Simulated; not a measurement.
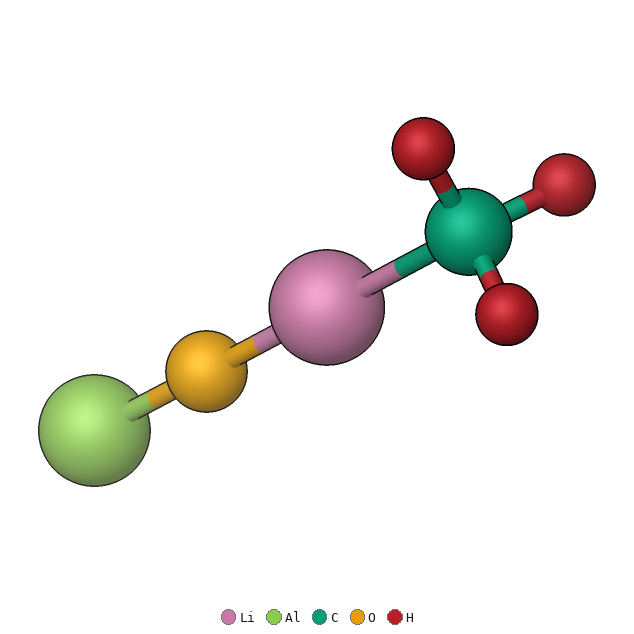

The species has charge −1 and is a spin singlet. The computed structure is the end point of a PBE0-D4/def2-TZVPD optimisation. No frequency run is at hand to confirm it as a minimum. Method: RKS PBE0-D4/def2-TZVPPD.

Q: Estimate the HOMO energy (Kohn–Sham orbital).

A: −0.84 eV.

Q: Estimate the dispersion correction.

A: −8.9 kJ/mol.

Cost: the PBE0-D4/def2-TZVPPD run behind this (7 atoms in its input) needed 1.8 s of wall time on 2 threads of Intel Xeon 6975P-C. The host was shared with other jobs. The program was a development build.
